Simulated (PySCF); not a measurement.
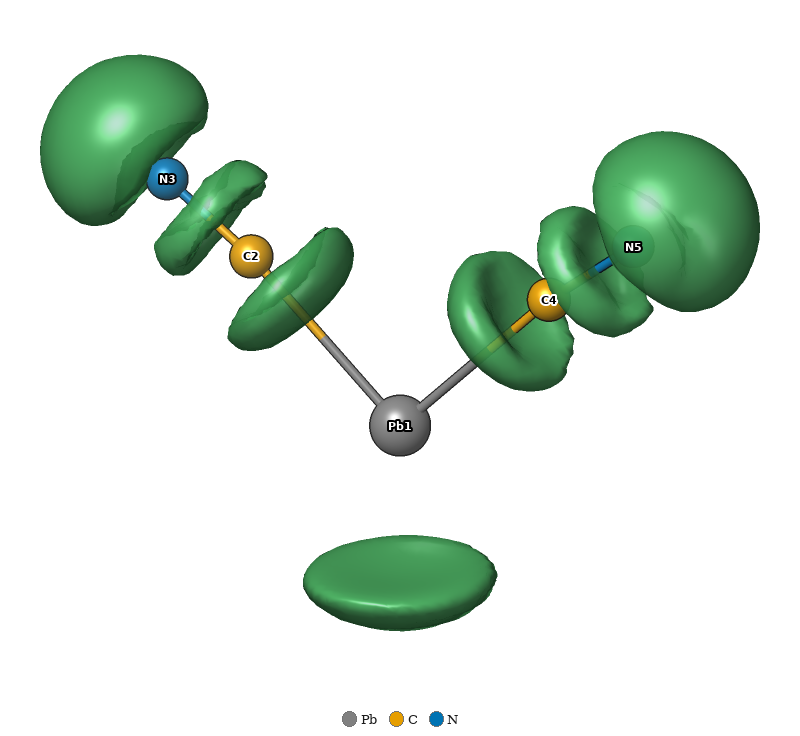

Figure 1: C2N2Pb. Isosurface of the ELF at 0.8 (green), seen at a tilt. Only the valence region is drawn (cores and ρ < 0.01 e/Å³ removed).

Core potentials replace the inner electrons of Pb.

Method: PySCF 2.14.0, RKS PBE0, Pb def2-SVP with ECP60, C def2-SVP, N def2-SVP; non-relativistic Hamiltonian with scalar-relativistic core potentials where named; density fitting.

Input file:

```
mol = gto.M(atom='''
Pb     0.00000    -0.00000    -0.82015
C      1.63640    -0.00000     0.76931
N      2.56248    -0.00000     1.47427
C     -1.63640     0.00000     0.76931
N     -2.56248     0.00000     1.47427''',
    basis={'Pb': 'def2-SVP', 'C': 'def2-SVP', 'N': 'def2-SVP'},
    ecp={'Pb': 'def2-SVP'},
    charge=0, spin=0)
mf = dft.RKS(mol, xc='PBE0')
mf.grids.atom_grid = (75, 302)  # f atoms: at least (60, 302), unpruned
mf = mf.density_fit()  # Pb def2-universal-JKFIT, C def2-universal-JKFIT, N def2-universal-JKFIT
mf.conv_tol = 1e-09; mf.max_cycle = 55
mf.kernel(dm0)
```

Launched as:

```sh
OMP_NUM_THREADS=2 python run.py
```

Q: Where are the electrons localised?

A: The surface consists of two regions between bonded C–N atoms (shared pairs), two lobes of the valence shell of C pointing towards Pb (polar bonds), two lobes on N, pointing away from the bonds (lone pairs) and one lobe on Pb, pointing away from the bonds (lone pairs). Along the contacts the grid gives the following. C–N (1.16 Å): the ELF peaks at about 0.85 between the atoms (a multiple bond). C–Pb (2.28 Å): the ELF peaks at about 0.95 in the valence shell of C, 0.7 Å from its nucleus, and drops to about 0.20 between the two atoms.

Timing: the PySCF run behind this (5 atoms in its input) needed 6.1 s of wall time on 2 threads of Arm Neoverse V1. The host was shared with other jobs, which can slow a run.
